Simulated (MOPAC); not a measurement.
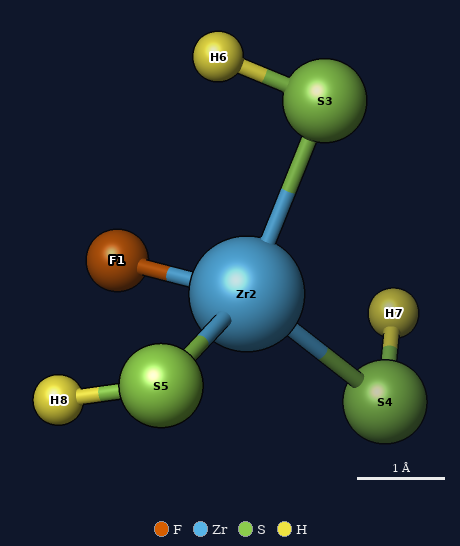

The structure as given in the input (ball-and-stick view, seen at a tilt; atoms are numbered from 1 in the order of the input). Sticks mark near contacts. Bond lengths as drawn: F–Zr 1.85 Å, H–S 1.34 Å and S–Zr 2.44 to 2.45 Å.

**Run report: ZrH₃S₃F, energy and gradient calculation**

- system: ZrH₃S₃F, SMILES [F][Zr]([SH])([SH])[SH]
- method: PM6-D3H4X, closed shell, dispersion D3H4X (MOPAC 23.2.5)

The geometry comes from this level: GFN2-xTB.

**Input (mol.mop)**
```
PM6-D3H4X GRADIENTS SHIFT=2 ITRY=200 1SCF PL DISP AUX(PRECISION=6) THREADS=1
FH3S3Zr
[F][Zr]([SH])([SH])[SH]
F     0.000000  0    0.000000  0    0.000000  0   0   0   0
Zr    1.852990  1    0.000000  0    0.000000  0   1   0   0
S     2.445077  1  102.392740  1    0.000000  0   2   1   0
S     2.443316  1  108.336490  1 -115.632590  1   2   1   3
S     2.447415  1  102.433010  1  116.708010  1   2   1   3
H     1.343552  1   92.151250  1   40.988580  1   3   2   1
H     1.344935  1   91.592410  1   60.359030  1   4   2   1
H     1.342855  1   92.194490  1   14.298600  1   5   2   1
```

Run as:
```bash
mopac mol.mop
```

**The program's output**
```
MOPAC v23.2.5
PM6-D3H4X CALCULATION RESULTS

 *  PM6-D3H4   - CORRECT DISPERSION AND HYDROGEN BOND TERMS USING THE D3H4 METHOD
 *  1SCF       - DO 1 SCF AND THEN STOP
 *  THREADS=1  - MULTI-THREADING NOT USED
 *  SHIFT      - A DAMPING FACTOR OF    2.00 DEFINED
 *  ITRY=      - DO A MAXIMUM OF   200 ITERATIONS FOR SCF
 *  AUX        - OUTPUT AUXILIARY INFORMATION
 *  GRADIENTS  - ALL GRADIENTS TO BE PRINTED
 *  DISP       - PRINT DISPERSION AND HYDROGEN BOND ENERGIES
 *  PL         - MONITOR CONVERGENCE IN DENSITY MATRIX
PM6-D3H4X GRADIENTS SHIFT=2 ITRY=200 1SCF PL DISP AUX(PRECISION=6) THREADS=1
 FH3S3Zr
 [F][Zr]([SH])([SH])[SH]
  ATOM    CHEMICAL      BOND LENGTH      BOND ANGLE     TWIST ANGLE
 NUMBER    SYMBOL       (ANGSTROMS)      (DEGREES)       (DEGREES)
   (I)                     NA:I           NB:NA:I       NC:NB:NA:I       NA    NB    NC
     1       F          0.00000000       0.0000000       0.0000000        0     0     0
     2      Zr          1.85299000  *    0.0000000       0.0000000        1     0     0
     3       S          2.44507700  *  102.3927400  *    0.0000000        2     1     0
     4       S          2.44331600  *  108.3364900  * -115.6325900  *     2     1     3
     5       S          2.44741500  *  102.4330100  *  116.7080100  *     2     1     3
     6       H          1.34355200  *   92.1512500  *   40.9885800  *     3     2     1
     7       H          1.34493500  *   91.5924100  *   60.3590300  *     4     2     1
     8       H          1.34285500  *   92.1944900  *   14.2986000  *     5     2     1

          CARTESIAN COORDINATES

    NO.       ATOM           X           Y           Z

     1         F          0.0000      0.0000      0.0000
     2        Zr          1.8530      0.0000      0.0000
     3         S          2.3777      2.3881      0.0000
     4         S          2.6217     -1.0033     -2.0910
     5         S          2.3799     -1.0742      2.1350
     6         H          1.3987      2.6549      0.8806
     7         H          2.0023     -0.0557     -2.8171
     8         H          1.1212     -1.5186      2.2810

           Empirical Formula: H3 F Zr S3  =     8 atoms

      MOLECULAR POINT GROUP   :   C1

      RHF CALCULATION, NO. OF DOUBLY OCCUPIED LEVELS = 16

 ITERATION   1 PLS= 0.100E+01 0.000E+00 ENERGY     2688.519950 DELTAE 2588.5199500
 ITERATION   2 PLS= 0.117E+01 0.000E+00 ENERGY     -124.788506 DELTAE-2813.3084558
 ITERATION   3 PLS= 0.908E-01 0.000E+00 ENERGY     -189.261534 DELTAE  -64.4730280
 ITERATION   4 PLS= 0.684E-01 0.000E+00 ENERGY     -234.474831 DELTAE  -45.2132976
 ITERATION   5 PLS= 0.444E-01 0.000E+00 ENERGY     -213.273053 DELTAE   21.2017786
 ITERATION   6 PLS= 0.189E-01 0.000E+00 ENERGY     -213.697337 DELTAE   -0.4242845
 ITERATION   7 PLS= 0.424E-02 0.000E+00 ENERGY     -213.762251 DELTAE   -0.0649134
 ITERATION   8 PLS= 0.670E-03 0.000E+00 ENERGY     -213.753471 DELTAE    0.0087796
 ITERATION   9 PLS= 0.296E-03 0.000E+00 ENERGY     -213.754116 DELTAE   -0.0006445
 ITERATION  10 PLS= 0.153E-03 0.000E+00 ENERGY     -213.755273 DELTAE   -0.0011570
 ITERATION  11 PLS= 0.620E-04 0.000E+00 ENERGY     -213.754711 DELTAE    0.0005613

 -------------------------------------------------------------------------------
 PM6-D3H4X GRADIENTS SHIFT=2 ITRY=200 1SCF PL DISP AUX(PRECISION=6) THREADS=1
 FH3S3Zr
 [F][Zr]([SH])([SH])[SH]

     1SCF WAS SPECIFIED, SO BFGS WAS NOT USED
     SCF FIELD WAS ACHIEVED

                              PM6-D3H4X CALCULATION

          FINAL HEAT OF FORMATION =       -213.75473 KCAL/MOL =    -894.34981 KJ/MOL

          TOTAL ENERGY            =     -25400.41327 KCAL/MOL = ELECTRONIC ENERGY + CORE-CORE REPULSION
          ENERGY OF ATOMS         =      25187.57915 KCAL/MOL
                              SUM =       -212.83412 KCAL/MOL
          DISPERSION ENERGY       =         -0.92061 KCAL/MOL
                              SUM =       -213.75473 KCAL/MOL = FINAL HEAT OF FORMATION

          TOTAL ENERGY            =      -1101.46617 EV
          ELECTRONIC ENERGY       =      -2847.85129 EV
          CORE-CORE REPULSION     =       1746.38512 EV
          COSMO AREA              =        172.89 SQUARE ANGSTROMS
          COSMO VOLUME            =        195.89 CUBIC ANGSTROMS

          GRADIENT NORM           =         57.90575          =       20.47278 PER ATOM
          IONIZATION POTENTIAL    =          8.960438 EV
          HOMO LUMO ENERGIES (EV) =         -8.960 -1.563
          NO. OF FILLED LEVELS    =         16
          MOLECULAR WEIGHT        =        209.4221         POINT GROUP:  C1

          MOLECULAR DIMENSIONS (Angstroms)

            Atom       Atom       Distance
            H     8    H     7     5.37653
            H     6    S     4     4.42909
            S     3    F     1     2.65891

          SCF CALCULATIONS        =          1

          WALL-CLOCK TIME         =      0.023 SECONDS
          COMPUTATION TIME        =      0.026 SECONDS

          LARGEST ATOMIC GRADIENTS

          Atom     Label                     Cartesian Gradients           Cartesian Coordinates       |Gradient|
                                           X          Y          Z        X          Y          Z

             2      Zr                 -48.361      0.000      0.000    1.85299    0.00000    0.00000     48.361
             8       H                 -13.693     -4.252     -0.322    1.12118   -1.51862    2.28102     14.341
             6       H                 -13.511     -2.806      0.407    1.39872    2.65486    0.88063     13.806
             7       H                 -13.509     -2.626      0.893    2.00227   -0.05565   -2.81707     13.791
             4       S                  11.923     -3.854      1.386    2.62165   -1.00331   -2.09101     12.607
             5       S                  11.915     -2.173     -3.406    2.37991   -1.07418    2.13502     12.581
             3       S                   9.609     -4.282      0.000    2.37773    2.38811    0.00000     10.519

       FINAL  POINT  AND  DERIVATIVES

   PARAMETER     ATOM    TYPE            VALUE        GRADIENT
      1          2 Zr    BOND            1.852990    -48.360719  KCAL/ANGSTROM
      2          3  S    BOND            2.445077      9.608504  KCAL/ANGSTROM
      3          3  S    ANGLE         102.392740     -4.281950  KCAL/RADIAN
      4          4  S    BOND            2.443316     11.922963  KCAL/ANGSTROM
      5          4  S    ANGLE         108.336490     -3.854279  KCAL/RADIAN
      6          4  S    DIHEDRAL     -115.632590      1.386074  KCAL/RADIAN
      7          5  S    BOND            2.447415     11.914534  KCAL/ANGSTROM
      8          5  S    ANGLE         102.433010     -2.172741  KCAL/RADIAN
      9          5  S    DIHEDRAL      116.708010     -3.406456  KCAL/RADIAN
     10          6  H    BOND            1.343552    -13.511346  KCAL/ANGSTROM
     11          6  H    ANGLE          92.151250     -2.805587  KCAL/RADIAN
     12          6  H    DIHEDRAL       40.988580      0.407021  KCAL/RADIAN
     13          7  H    BOND            1.344935    -13.508818  KCAL/ANGSTROM
     14          7  H    ANGLE          91.592410     -2.626022  KCAL/RADIAN
     15          7  H    DIHEDRAL       60.359030      0.893117  KCAL/RADIAN
     16          8  H    BOND            1.342855    -13.692665  KCAL/ANGSTROM
     17          8  H    ANGLE          92.194490     -4.251589  KCAL/RADIAN
     18          8  H    DIHEDRAL       14.298600     -0.321866  KCAL/RADIAN

  ATOM    CHEMICAL      BOND LENGTH      BOND ANGLE     TWIST ANGLE
 NUMBER    SYMBOL       (ANGSTROMS)      (DEGREES)       (DEGREES)
   (I)                     NA:I           NB:NA:I       NC:NB:NA:I       NA    NB    NC
     1       F          0.00000000       0.0000000       0.0000000        0     0     0
     2      Zr          1.85299000  *    0.0000000       0.0000000        1     0     0
     3       S          2.44507700  *  102.3927400  *    0.0000000        2     1     0
     4       S          2.44331600  *  108.3364900  * -115.6325900  *     2     1     3
     5       S          2.44741500  *  102.4330100  *  116.7080100  *     2     1     3
     6       H          1.34355200  *   92.1512500  *   40.9885800  *     3     2     1
     7       H          1.34493500  *   91.5924100  *   60.3590300  *     4     2     1
     8       H          1.34285500  *   92.1944900  *   14.2986000  *     5     2     1

                             CARTESIAN COORDINATES

   1    F        0.000000000     0.000000000     0.000000000
   2   Zr        1.852990000     0.000000000     0.000000000
   3    S        2.377731815     2.388105434     0.000000000
   4    S        2.621650014    -1.003307603    -2.091011409
   5    S        2.379913517    -1.074179524     2.135024623
   6    H        1.398716971     2.654862611     0.880626209
   7    H        2.002269157    -0.055651235    -2.817072644
   8    H        1.121176947    -1.518621231     2.281015600

           Empirical Formula: H3 F Zr S3  =     8 atoms

      MOLECULAR POINT GROUP   :   C1

                  EIGENVALUES
 -39.75062 -30.37757 -30.27151 -29.41634 -15.40448 -15.29190 -15.26591 -13.37137
 -13.13223 -12.99486 -10.12072 -10.06890  -9.73913  -9.39923  -9.32836  -8.96044
  -1.56255   0.20165   0.44121   0.53253   1.01044   1.11126   1.19924   1.31415
   1.38329   2.05785   2.08002   2.15135   2.16079   2.18480   2.19687   2.27817
   2.39503   2.42495   2.46380   2.49163   2.54125   3.24375   3.33579   3.67296
   4.59685   4.62601   4.78659

              NET ATOMIC CHARGES AND DIPOLE CONTRIBUTIONS

  ATOM NO.   TYPE          CHARGE      No. of ELECS.   s-Pop       p-Pop       d-Pop
    1          F          -0.410717        7.4107     1.90736     5.50336
    2         Zr           1.671886        2.3281     0.13887     0.80191     1.38733
    3          S          -0.633308        6.6333     1.90572     4.62031     0.10728
    4          S          -0.633382        6.6334     1.90634     4.61773     0.10930
    5          S          -0.627736        6.6277     1.90615     4.61154     0.11005
    6          H           0.210325        0.7897     0.78967
    7          H           0.213103        0.7869     0.78690
    8          H           0.209827        0.7902     0.79017
 DIPOLE           X         Y         Z       TOTAL
 POINT-CHG.    -2.912     0.121     0.229     2.923
 HYBRID         1.396    -0.364    -0.089     1.445
 SUM           -1.516    -0.243     0.140     1.542

          ATOMIC ORBITAL ELECTRON POPULATIONS

     Atom    s        px        py        pz      x^2-y^2     xz        z^2       yz        xy
    1  F   1.90736   1.81663   1.84275   1.84398
    2 Zr   0.13887   0.20419   0.28992   0.30779   0.28138   0.26464   0.29518   0.29852   0.24762
    3  S   1.90572   1.44872   1.66829   1.50330   0.02699   0.04938   0.00670   0.01153   0.01268
    4  S   1.90634   1.65879   1.46283   1.49611   0.01341   0.02251   0.00506   0.03902   0.02930
    5  S   1.90615   1.21298   1.68135   1.71721   0.03541   0.00677   0.03349   0.01197   0.02241
    6  H   0.78967
    7  H   0.78690
    8  H   0.79017

 *                    *
 * JOB ENDED NORMALLY *
 *                    *

 TOTAL JOB TIME:             0.04 SECONDS

 == MOPAC DONE ==
```

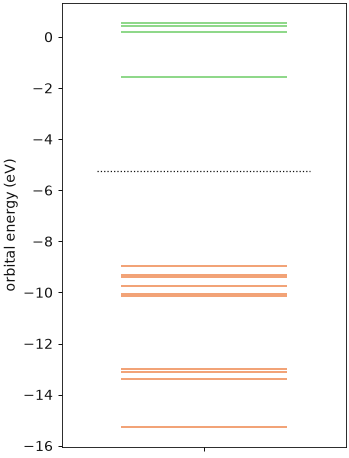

Orbital energies near the frontier; the dotted line parts filled from empty levels, and levels within 0.02 eV of each other stand side by side. Highest filled −8.96 eV, lowest empty −1.56 eV, 7.40 eV apart.

**Results in brief**

| quantity | value |
| --- | --- |
| outcome | converged |
| total energy | −40.478135 hartree |
| dispersion energy | −0.001467 hartree |
| heat of formation | −213.75 kcal/mol |
| basis functions | 43 |
| HOMO | −8.96 eV |
| LUMO | −1.56 eV |
| dipole moment | 1.54 D |
| hardware | 1 thread of Arm Neoverse N1, 98 GiB of memory available, shared host |
| peak memory | 0.11 GiB |

**Remarks**

MOPAC's energies along a path are heats of formation.
